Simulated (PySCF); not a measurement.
## NMR shielding calculation of C$_{2}$H$_{5}$NO

C$_{2}$H$_{5}$NO ((E)-acetaldoxime), computed with GIAO PBE0/pcSseg-1 NMR shielding, non-relativistic, IEF-PCM water (PySCF 2.14.0).

The geometry comes from this level: PBE0-D3(BJ)/def2-SVP. It belongs to a series of runs on one base structure; here: solvent water. Figures and captions count atoms from 1; the log counts them from 0 in places.

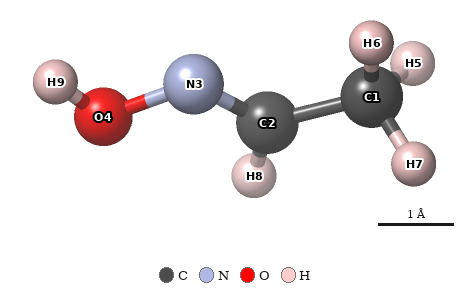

The structure (ball-and-stick view, seen at a tilt; atoms are numbered from 1 in the order of the input). Bond lengths as drawn: C–C 1.49 Å, C–H 1.10 Å, C–N 1.27 Å, H–O 0.96 Å and N–O 1.37 Å.

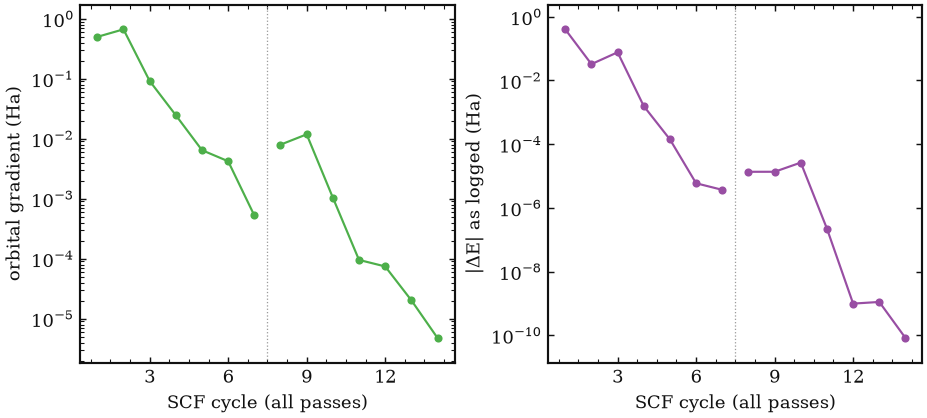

Convergence of the self-consistent field: orbital gradient and size of the energy change against the SCF cycle. The dotted line marks the change from a coarse to the final integration grid. The first 7 cycles use a coarse grid, the final grid takes over at cycle 8, and the field converges after 14 cycles in all.

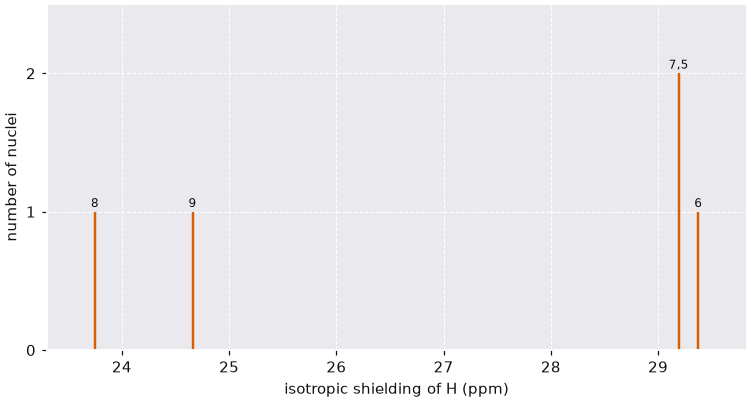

Isotropic shieldings of the hydrogen nuclei in this fixed geometry, labelled by atom number; shielding grows to the right, so chemical shift grows to the left. The least shielded is H8 (23.7 ppm), the most shielded H6 (29.4 ppm).

The input and output of the run follow.

## Input
```
{"job": {"kind": "nmr", "xc": "PBE0", "basis": "pcSseg-1", "solvent": "water", "pop": false}, "charge": 0, "multiplicity": 1}
C     -1.312672     0.028711    -0.094514
C      0.034520    -0.185338    -0.686364
N      1.071475     0.271104    -0.108807
O      2.221308    -0.014877    -0.795124
H     -1.809738    -0.933172     0.112158
H     -1.228643     0.595184     0.842697
H     -1.964234     0.583030    -0.789729
H      0.136376    -0.742203    -1.632341
H      2.909108     0.380477    -0.249927
```

The first line tells a small driver script what to run in PySCF; the rest is the geometry in Å.

Launch command:
```bash
OMP_NUM_THREADS=1 python <driver script> task.json out
```

## What the program printed
```
coarse grid: 7424 points
cycle   1  E = -208.8054858812  dE =  4.027e-01  |g| = 4.992e-01  |ddm| = 2.553e+00
cycle   2  E = -208.7729242794  dE =  3.256e-02  |g| = 6.663e-01  |ddm| = 6.714e-01
cycle   3  E = -208.8495361830  dE = -7.661e-02  |g| = 9.185e-02  |ddm| = 4.059e-01
cycle   4  E = -208.8511022917  dE = -1.566e-03  |g| = 2.466e-02  |ddm| = 7.423e-02
cycle   5  E = -208.8512436247  dE = -1.413e-04  |g| = 6.448e-03  |ddm| = 2.060e-02
cycle   6  E = -208.8512495406  dE = -5.916e-06  |g| = 4.215e-03  |ddm| = 6.689e-03
cycle   7  E = -208.8512532204  dE = -3.680e-06  |g| = 5.261e-04  |ddm| = 2.878e-03
final grid: 71480 points
cycle   8  E = -208.8827519295  dE = -1.356e-05  |g| = 7.962e-03  |ddm| = 1.515e-02
cycle   9  E = -208.8827383407  dE =  1.359e-05  |g| = 1.184e-02  |ddm| = 1.163e-02
cycle  10  E = -208.8827646858  dE = -2.635e-05  |g| = 1.044e-03  |ddm| = 6.788e-03
cycle  11  E = -208.8827649081  dE = -2.223e-07  |g| = 9.547e-05  |ddm| = 6.670e-04
cycle  12  E = -208.8827649091  dE = -9.856e-10  |g| = 7.434e-05  |ddm| = 1.077e-04
cycle  13  E = -208.8827649102  dE = -1.111e-09  |g| = 2.028e-05  |ddm| = 5.842e-05
cycle  14  E = -208.8827649103  dE = -8.225e-11  |g| = 4.776e-06  |ddm| = 1.433e-05
converged SCF energy = -208.8827649103

GIAO shielding tensors (ppm)
atom      isotropic    diamagn.    paramagn.     s11        s22        s33       span
  0 C      166.733     248.050     -81.317    151.049    162.388    186.762     35.712
  1 C       31.056     250.447    -219.391    -79.299     49.239    123.228    202.528
  2 N     -130.079     321.073    -451.152   -393.043    -92.566     95.371    488.414
  3 O      122.724     390.866    -268.143    -23.647    148.280    243.538    267.184
  4 H       29.192      28.053       1.139     25.787     26.841     34.947      9.160
  5 H       29.375      29.569      -0.195     26.099     28.063     33.963      7.864
  6 H       29.191      27.637       1.554     25.780     26.841     34.953      9.172
  7 H       23.749      28.974      -5.225     22.273     23.215     25.757      3.484
  8 H       24.659      31.297      -6.638     19.335     22.954     31.687     12.352
```

## Key numbers

- outcome: converged
- total energy: −208.882765 hartree
- HOMO: −7.36 eV
- LUMO: 0.14 eV
- dipole moment: 0.90 D
- isotropic shielding, C: 31.1 to 166.7 ppm
- isotropic shielding, N: −130.1 ppm
- isotropic shielding, O: 122.7 ppm
- isotropic shielding, H: 23.7 to 29.4 ppm
- hardware: 1 CPU thread, shared host
- wall time: 7.8 s
- peak memory: 0.45 GiB

Hardware: one thread of Arm Neoverse N1. The machine was shared with other jobs.
